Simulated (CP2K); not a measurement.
**C2H2O (ethynol), step by step**

Aim: the vertical excitations (revPBE/SZV-GTH), then the excited states (revPBE/DZVP-GTH), then the excited states (revPBE/TZVP-GTH), then the excited states (revPBE/TZV2P-GTH), then the vertical excitations (revPBE/QZV2P-GTH), then the vertical excitations (revPBE/QZV3P-GTH) of C2H2O (ethynol). 

The calculation is run with CP2K 2026.2.

### 1 The system as given

The species is C2H2O (5 atoms), meant as a singlet with charge 0. As SMILES, `C#CO`. The shape is that of a PBE0-D4/def2-TZVP optimisation.

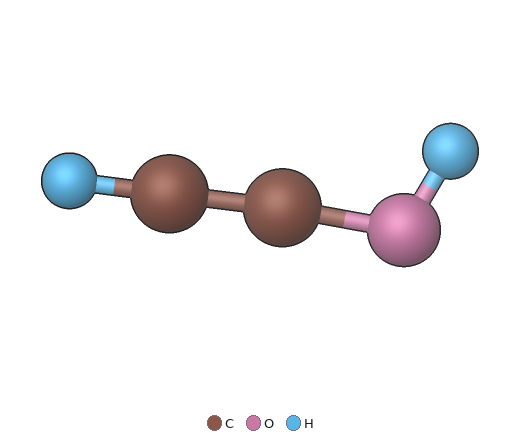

The structure, seen from a chosen angle (carbon brown, oxygen pink, hydrogen blue).

### 2 The excited states at revPBE/SZV-GTH (core potential, dipole form LENGTH) (run 1)

The input, molecule.inp:

```
&global
    project molecule
    run_type ENERGY
    print_level MEDIUM
&end global

&force_eval
    method Quickstep
    &dft
        basis_set_file_name GTH_BASIS_SETS
        potential_file_name GTH_POTENTIALS
        charge 0
        multiplicity 1
        # Quickstep
        &qs
            method GPW
            eps_default 1.0E-10
        &end qs
        &mgrid
            cutoff 400
            rel_cutoff 50
            ngrids 4
        &end mgrid
        # isolated system
        &poisson
            periodic NONE
            poisson_solver WAVELET
        &end poisson
        &scf
            scf_guess ATOMIC
            eps_scf 1.0E-06
            max_scf 100
            &diagonalization
                algorithm STANDARD
            &end diagonalization
            &mixing
                method BROYDEN_MIXING
                alpha 0.3
                nbuffer 8
            &end mixing
        &end scf
        &xc
            &xc_functional
                &pbe
                    parametrization REVPBE
                &end pbe
            &end xc_functional
        &end xc
        &print
            &moments
                periodic F
                reference COM
                max_moment 1
            &end moments
            &mo ON
                energies T
                occupation_numbers T
                ndigits 6
                &each
                    qs_scf 0
                &end each
                add_last NUMERIC
            &end mo
            &hirshfeld OFF
            &end hirshfeld
        &end print
    &end dft
    &subsys
        &cell
            abc [angstrom] 12 12 12
            periodic NONE
        &end cell
        &coord
            C     -1.027960     0.038650    -0.424070
            C      0.009820    -0.053000     0.166870
            O      1.097770    -0.176120     0.869910
            H     -1.945390     0.121870    -0.953240
            H      1.865760     0.068610     0.340550
        &end coord
        &topology
            &center_coordinates
            &end center_coordinates
        &end topology
        &kind C
            basis_set SZV-GTH-q4
            potential GTH-PBE-q4
        &end kind
        &kind O
            basis_set SZV-GTH-q6
            potential GTH-PBE-q6
        &end kind
        &kind H
            basis_set SZV-GTH-q1
            potential GTH-PBE-q1
        &end kind
    &end subsys
    &properties
        # excited states
        &tddfpt
            nstates 4
            max_iter 50
            convergence [eV] 1.0E-04
            &dipole_moments
                dipole_form LENGTH
            &end dipole_moments
        &end tddfpt
    &end properties
&end force_eval
```

Launch:

```console
OMP_NUM_THREADS=2 cp2k.psmp -i molecule.inp > molecule.out 2>&1
```

What it wrote:

```text
CP2K| version string:                                       CP2K version 2026.2
[...]
 GLOBAL| Method name                                                        CP2K
[...]
 GLOBAL| Run type                                                         ENERGY
[...]
 DFT| Spin restricted Kohn-Sham (RKS) calculation                            RKS
 DFT| Multiplicity                                                             1
[...]
 DFT| Charge                                                                   0
[...]
 FUNCTIONAL| PBE:
 QS| Method:                                                                 GPW
[...]
 QS| Density cutoff [a.u.]:                                                200.0
[...]
 QS| Relative density cutoff [a.u.]:                                        25.0
[...]
                             - Atoms:                                          5
[...]
                             - Spherical basis functions:                     14
[...]
 Number of electrons:                                                         16
[...]
     1 NoMix/Diag. 0.30E+00    2.5     1.49885103       -28.2273204657 -2.82E+01
[...]
    18 Broy./Diag. 0.30E+00    2.6     0.00000050       -28.1486503425  2.01E-06
  *** SCF run converged in    18 steps ***
[...]
  Overlap energy of the core charge distribution:               0.00001670416862
  Self energy of the core charge distribution:                -71.01717085026809
  Core Hamiltonian energy:                                     19.90416471625485
  Hartree energy:                                              30.26307115432363
  Exchange-correlation energy:                                 -7.29873206693235
  Total energy:                                               -28.14865034245333
[...]
                     Mulliken Population Analysis
 #  Atom  Element  Kind  Atomic population                           Net charge
       1     C        1          4.362994                             -0.362994
       2     C        1          3.904286                              0.095714
       3     O        2          6.526419                             -0.526419
       4     H        3          0.706644                              0.293356
       5     H        3          0.499657                              0.500343
 # Total charge                             16.000000                 -0.000000
[...]
  Dipole moment [Debye]
    X=  0.1939029E+01 Y=  0.5603724E+00 Z= -0.1158414E+01  Total=      2.3271812
[...]
 TDDFPT|                               1        14         8         6        14
[...]
 TDDFPT|      1       6.67177   8.4080E-04 -9.1982E-03 -3.0331E-03   1.54489E-05
 TDDFPT|      2       7.36827  -1.6262E-02  8.2483E-03 -3.0135E-02   2.23958E-04
 TDDFPT|      3       7.87138  -6.3319E-03  6.6790E-02  2.1653E-02   9.58418E-04
 TDDFPT|      4      10.09364   2.7671E-03 -3.2036E-02 -1.0551E-02   2.83217E-04
[...]
 ENERGY| Total FORCE_EVAL ( QS ) energy [hartree]            -28.148650342453330
[...]
```

Run time: 95 s. Hardware: 2 threads of Arm Neoverse V1, shared host; peak memory 2.7 GiB.

The roots found:

```csv
excited state,energy (eV),strength
1,6.672,0.0000
2,7.368,0.0002
3,7.871,0.0010
4,10.094,0.0003
```

### 3 The excited states at revPBE/DZVP-GTH (core potential, dipole form LENGTH) (run 2)

The input, job.inp:

```
&GLOBAL
    PROJECT_NAME job
    RUN_TYPE ENERGY
    PRINT_LEVEL MEDIUM
&END GLOBAL
&FORCE_EVAL
    METHOD QUICKSTEP
    &DFT
        BASIS_SET_FILE_NAME GTH_BASIS_SETS
        POTENTIAL_FILE_NAME GTH_POTENTIALS
        &QS
            METHOD GPW
            EPS_DEFAULT 1.0E-10
        &END QS
        &MGRID
            CUTOFF 400
            REL_CUTOFF 50
            NGRIDS 4
        &END MGRID
        &POISSON
            PERIODIC NONE
            POISSON_SOLVER WAVELET
        &END POISSON
        &SCF
            SCF_GUESS ATOMIC
            EPS_SCF 1.0E-06
            MAX_SCF 100
            &DIAGONALIZATION
                ALGORITHM STANDARD
            &END DIAGONALIZATION
            &MIXING
                METHOD BROYDEN_MIXING
                ALPHA 0.3
                NBUFFER 8
            &END MIXING
        &END SCF
        &XC
            &XC_FUNCTIONAL
                &PBE
                    PARAMETRIZATION REVPBE
                &END PBE
            &END XC_FUNCTIONAL
        &END XC
        &PRINT
            &MOMENTS
                PERIODIC F
                REFERENCE COM
                MAX_MOMENT 1
            &END MOMENTS
            &MO ON
                ENERGIES T
                OCCUPATION_NUMBERS T
                NDIGITS 6
                &EACH
                    QS_SCF 0
                &END EACH
                ADD_LAST NUMERIC
            &END MO
            &HIRSHFELD OFF
            &END HIRSHFELD
        &END PRINT
    &END DFT
    &SUBSYS
        &CELL
            ABC 12 12 12
            PERIODIC NONE
        &END CELL
        &COORD
            C     -1.027960     0.038650    -0.424070
            C      0.009820    -0.053000     0.166870
            O      1.097770    -0.176120     0.869910
            H     -1.945390     0.121870    -0.953240
            H      1.865760     0.068610     0.340550
        &END COORD
        &TOPOLOGY
            &CENTER_COORDINATES
            &END CENTER_COORDINATES
        &END TOPOLOGY
        &KIND C
            BASIS_SET DZVP-GTH-q4
            POTENTIAL GTH-PBE-q4
        &END KIND
        &KIND O
            BASIS_SET DZVP-GTH-q6
            POTENTIAL GTH-PBE-q6
        &END KIND
        &KIND H
            BASIS_SET DZVP-GTH-q1
            POTENTIAL GTH-PBE-q1
        &END KIND
    &END SUBSYS
    &PROPERTIES
        &TDDFPT
            NSTATES 4
            MAX_ITER 50
            CONVERGENCE [eV] 1.0E-04
            &DIPOLE_MOMENTS
                DIPOLE_FORM LENGTH
            &END DIPOLE_MOMENTS
        &END TDDFPT
    &END PROPERTIES
&END FORCE_EVAL
```

Launch:

```console
OMP_NUM_THREADS=2 cp2k.psmp -i job.inp -o job.out
```

What it wrote:

```text
CP2K| version string:                                       CP2K version 2026.2
[...]
 GLOBAL| Method name                                                        CP2K
[...]
 GLOBAL| Run type                                                         ENERGY
[...]
 DFT| Spin restricted Kohn-Sham (RKS) calculation                            RKS
 DFT| Multiplicity                                                             1
[...]
 DFT| Charge                                                                   0
[...]
 FUNCTIONAL| PBE:
 QS| Method:                                                                 GPW
[...]
 QS| Density cutoff [a.u.]:                                                200.0
[...]
 QS| Relative density cutoff [a.u.]:                                        25.0
[...]
                             - Atoms:                                          5
[...]
                             - Spherical basis functions:                     49
[...]
 Number of electrons:                                                         16
[...]
     1 NoMix/Diag. 0.30E+00    2.6     0.99348986       -28.2323214789 -2.82E+01
[...]
    22 Broy./Diag. 0.30E+00    2.6     0.00000057       -28.4957543278  3.55E-06
  *** SCF run converged in    22 steps ***
[...]
  Overlap energy of the core charge distribution:               0.00001670416862
  Self energy of the core charge distribution:                -71.01717085026809
  Core Hamiltonian energy:                                     21.28216758012096
  Hartree energy:                                              28.92730846906127
  Exchange-correlation energy:                                 -7.68807623091179
  Total energy:                                               -28.49575432782901
[...]
                     Mulliken Population Analysis
 #  Atom  Element  Kind  Atomic population                           Net charge
       1     C        1          4.172183                             -0.172183
       2     C        1          4.357060                             -0.357060
       3     O        2          6.097888                             -0.097888
       4     H        3          0.622736                              0.377264
       5     H        3          0.750133                              0.249867
 # Total charge                             16.000000                 -0.000000
[...]
  Dipole moment [Debye]
    X=  0.1542841E+01 Y=  0.4242494E+00 Z= -0.8550695E+00  Total=      1.8142465
[...]
 TDDFPT|                               1        49         8        41        49
[...]
 TDDFPT|      1       6.21074   7.8063E-03 -8.2464E-02 -2.6682E-02   1.15234E-03
 TDDFPT|      2       6.81101   7.1170E-03 -7.4486E-02 -2.4059E-02   1.03084E-03
 TDDFPT|      3       6.89193   2.2103E-01 -2.5924E-02  1.4553E-01   1.19388E-02
 TDDFPT|      4       7.41317  -5.8070E-02  2.4173E-02 -9.1967E-02   2.25469E-03
[...]
 ENERGY| Total FORCE_EVAL ( QS ) energy [hartree]            -28.495754327829008
[...]
```

Wall time 1.8 min (2 threads of Arm Neoverse V1, shared host); peak memory 2.7 GiB.

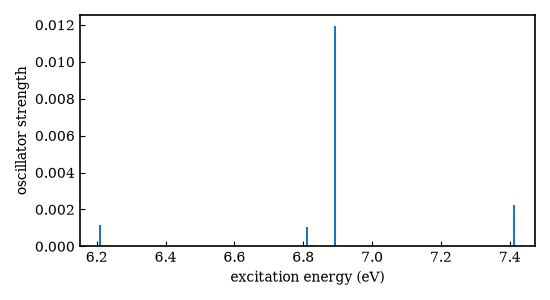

Vertical excitations as sticks.

The roots found:

```csv
excited state,energy (eV),strength
1,6.211,0.0012
2,6.811,0.0010
3,6.892,0.0119
4,7.413,0.0023
```

Runs 3 to 4 aren't shown in full; the table further down has their settings and results.

### 4 The excited states at revPBE/QZV2P-GTH (core potential, dipole form LENGTH) (run 5)

The input, run.inp:

```
&FORCE_EVAL
    METHOD QS
    &DFT
        BASIS_SET_FILE_NAME GTH_BASIS_SETS
        POTENTIAL_FILE_NAME GTH_POTENTIALS
        CHARGE 0
        MULTIPLICITY 1
        &QS
            METHOD GPW
            EPS_DEFAULT 1.0E-10
        &END QS
        &MGRID
            CUTOFF 400
            REL_CUTOFF 50
            NGRIDS 4
        &END MGRID
        &POISSON
            PERIODIC NONE
            POISSON_SOLVER WAVELET
        &END POISSON
        &SCF
            SCF_GUESS ATOMIC
            EPS_SCF 1.0E-06
            MAX_SCF 100
            &DIAGONALIZATION
                ALGORITHM STANDARD
            &END DIAGONALIZATION
            &MIXING
                METHOD BROYDEN_MIXING
                ALPHA 0.3
                NBUFFER 8
            &END MIXING
        &END SCF
        &XC
            &XC_FUNCTIONAL
                &PBE
                    PARAMETRIZATION REVPBE
                &END PBE
            &END XC_FUNCTIONAL
        &END XC
        &PRINT
            &MOMENTS
                PERIODIC F
                REFERENCE COM
                MAX_MOMENT 1
            &END MOMENTS
            &MO ON
                ENERGIES T
                OCCUPATION_NUMBERS T
                NDIGITS 6
                &EACH
                    QS_SCF 0
                &END EACH
                ADD_LAST NUMERIC
            &END MO
            &HIRSHFELD OFF
            &END HIRSHFELD
        &END PRINT
    &END DFT
    &SUBSYS
        &CELL
            ABC [angstrom] 12 12 12
            PERIODIC NONE
        &END CELL
        &COORD
            C     -1.027960     0.038650    -0.424070
            C      0.009820    -0.053000     0.166870
            O      1.097770    -0.176120     0.869910
            H     -1.945390     0.121870    -0.953240
            H      1.865760     0.068610     0.340550
        &END COORD
        &TOPOLOGY
            &CENTER_COORDINATES
            &END CENTER_COORDINATES
        &END TOPOLOGY
        &KIND C
            BASIS_SET QZV2P-GTH-q4
            POTENTIAL GTH-PBE-q4
        &END KIND
        &KIND O
            BASIS_SET QZV2P-GTH-q6
            POTENTIAL GTH-PBE-q6
        &END KIND
        &KIND H
            BASIS_SET QZV2P-GTH-q1
            POTENTIAL GTH-PBE-q1
        &END KIND
    &END SUBSYS
    &PROPERTIES
        &TDDFPT
            NSTATES 4
            MAX_ITER 50
            CONVERGENCE [eV] 1.0E-04
            &DIPOLE_MOMENTS
                DIPOLE_FORM LENGTH
            &END DIPOLE_MOMENTS
        &END TDDFPT
    &END PROPERTIES
&END FORCE_EVAL
&GLOBAL
    PROJECT run
    RUN_TYPE ENERGY
    PRINT_LEVEL MEDIUM
&END GLOBAL
```

Launch:

```console
OMP_NUM_THREADS=2 cp2k.psmp -i run.inp > run.out 2>&1
```

What it wrote:

```text
CP2K| version string:                                       CP2K version 2026.2
[...]
 GLOBAL| Method name                                                        CP2K
[...]
 GLOBAL| Run type                                                         ENERGY
[...]
 DFT| Spin restricted Kohn-Sham (RKS) calculation                            RKS
 DFT| Multiplicity                                                             1
[...]
 DFT| Charge                                                                   0
[...]
 FUNCTIONAL| PBE:
 QS| Method:                                                                 GPW
[...]
 QS| Density cutoff [a.u.]:                                                200.0
[...]
 QS| Relative density cutoff [a.u.]:                                        25.0
[...]
                             - Atoms:                                          5
[...]
                             - Spherical basis functions:                     98
[...]
 Number of electrons:                                                         16
[...]
     1 NoMix/Diag. 0.30E+00    2.9     1.01078597       -28.2482223522 -2.82E+01
[...]
    27 Broy./Diag. 0.30E+00    2.6     0.00000058       -28.5303027246  4.72E-08
  *** SCF run converged in    27 steps ***
[...]
  Overlap energy of the core charge distribution:               0.00001670416862
  Self energy of the core charge distribution:                -71.01717085026809
  Core Hamiltonian energy:                                     21.22329581453330
  Hartree energy:                                              28.94145531917581
  Exchange-correlation energy:                                 -7.67789971216212
  Total energy:                                               -28.53030272455247
[...]
                     Mulliken Population Analysis
 #  Atom  Element  Kind  Atomic population                           Net charge
       1     C        1          4.173486                             -0.173486
       2     C        1          3.813702                              0.186298
       3     O        2          6.469090                             -0.469090
       4     H        3          0.865859                              0.134141
       5     H        3          0.677863                              0.322137
 # Total charge                             16.000000                 -0.000000
[...]
  Dipole moment [Debye]
    X=  0.1490499E+01 Y=  0.4009585E+00 Z= -0.7985387E+00  Total=      1.7378201
[...]
 TDDFPT|                               1        98         8        90        98
[...]
 TDDFPT|      1       5.20921   1.5966E-02 -1.6751E-01 -5.4236E-02   3.98880E-03
 TDDFPT|      2       5.80281  -4.4669E-02  6.6323E-02 -2.1823E-01   7.67930E-03
 TDDFPT|      3       6.46091  -1.3002E-02  1.3503E-01  4.3646E-02   3.21454E-03
 TDDFPT|      4       6.79483  -3.3143E-02  3.4535E-01  1.1176E-01   2.21165E-02
[...]
 ENERGY| Total FORCE_EVAL ( QS ) energy [hartree]            -28.530302724552474
[...]
```

Run time: 1.9 min. Hardware: 2 threads of Arm Neoverse V1, shared host; peak memory 2.7 GiB.

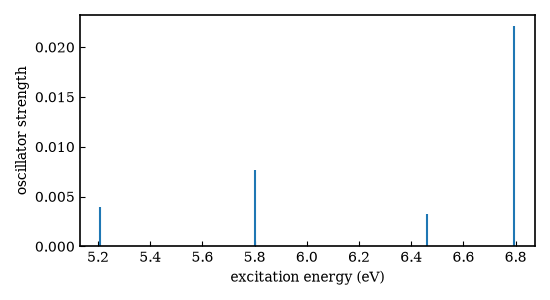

Vertical excitations as sticks.

The roots found:

```
excited state  energy (eV)  strength
            1        5.209    0.0040
            2        5.803    0.0077
            3        6.461    0.0032
            4        6.795    0.0221
```

(Part 1 of 2 ends here.)
